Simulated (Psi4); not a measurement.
# C₄: interaction calculation (part 4 of 4)

C₄; SCS-MP2/aug-cc-pVTZ, RHF (Psi4 1.11). The geometry comes from this level: GFN2-xTB.

Geometry of the input (Å):
```
C  1.2875  1.2802  -0.2539
C  0.5934  0.3390  0.0638
C  -1.2868  -1.2803  0.2547
C  -0.5942  -0.3389  -0.0646
```

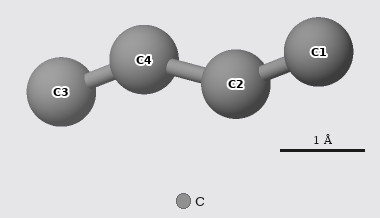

Figure 1. The structure as given in the input (ball-and-stick view, seen at a tilt; atoms are numbered from 1 in the order of the input).

The program's output, continued:
```
  SYMMETRIZE                    => (empty)
  TPDM_ABCD_TYPE                => (empty)
  WFN                           => (empty)
  WFN_TYPE                      => OMP2            !
  WRITER_FILE_LABEL             => (empty)
  ZORA_BASIS_TOLERANCE          => (empty)
  ZORA_NR_DEBUG                 => (empty)
  ZORA_PRUNING_SCHEME           => (empty)
  ZORA_RADIAL_POINTS            => (empty)
  ZORA_SPHERICAL_POINTS         => (empty)

 ==============================================================================
 ==============================================================================
 ==============================================================================

                             MP2

 ==============================================================================
 ==============================================================================
 ==============================================================================

	MO spaces per irreps...

	IRREP   FC    OCC   VIR  FV
	==============================
	   A     4     8   172    0
	==============================

	Memory is   1600 MB
	Cost of iabc is    464 MB
	Cost of abcd is   6672 MB
	Switching to the incore algorithm for iabc..
	Switching to the out of core algorithm for abcd..

	Computing MP2 energy using SCF MOs (Canonical MP2)...
	==============================================================================
	Nuclear Repulsion Energy (a.u.)    :    65.81702179957459
	SCF Energy (a.u.)                  :  -151.14301522210866
	REF Energy (a.u.)                  :  -151.14301522210866
	Alpha-Alpha Contribution (a.u.)    :    -0.06292289436617
	Alpha-Beta Contribution (a.u.)     :    -0.40756047855031
	Beta-Beta Contribution (a.u.)      :    -0.06292289436617
	Scaled_SS Correlation Energy (a.u.):    -0.04194859624411
	Scaled_OS Correlation Energy (a.u.):    -0.48907257426037
	SCS-MP2 Total Energy (a.u.)        :  -151.67403639261317
	SOS-MP2 Total Energy (a.u.)        :  -151.63208779636904
	SCSN-MP2 Total Energy (a.u.)       :  -151.36450381027760
	SCS-MP2-VDW Total Energy (a.u.)    :  -151.72761552901923
	SOS-PI-MP2 Total Energy (a.u.)     :  -151.71359989207909
	MP2 Correlation Energy (a.u.)      :    -0.53340626728265
	MP2 Total Energy (a.u.)            :  -151.67642148939132
	==============================================================================

	total time  =         24 seconds =       0.40 minutes

    Psi4 run time: 0:01:21.63

  //>>>>>>>>>>>>>>>>>>>>>>>>>>>>>>>>>>>//
  //          ManyBody Results         //
  //<<<<<<<<<<<<<<<<<<<<<<<<<<<<<<<<<<<//

   ==> N-Body: Non-Counterpoise Corrected (NoCP) energies <==

              MC n-Body  Total Energy            Interaction Energy                          N-body Contribution to Interaction Energy
                         [Eh]                    [Eh]                  [kcal/mol]            [Eh]                  [kcal/mol]
              §A  1     -151.505655576062        0.000000000000        0.000000000000        0.000000000000        0.000000000000
     FULL/RTN §A  2     -151.674036392613       -0.168380816551     -105.660557588369       -0.168380816551     -105.660557588369

   MC Legend: §A: "(auto)"

    Psi4 run time: 0:01:30.14

[set-up sections that repeat, and orbital energies of the middle runs, are left out above]
```

Summary:

- outcome: converged
- basis functions: 184
- wall time: 91 s
- peak memory: 2.3 GiB

Notes:

Settings noted for this run: basis_guess set to STO-3G.

Hardware used: one thread of Intel Xeon at 2.6 GHz (Ice Lake). The host was shared with other jobs.
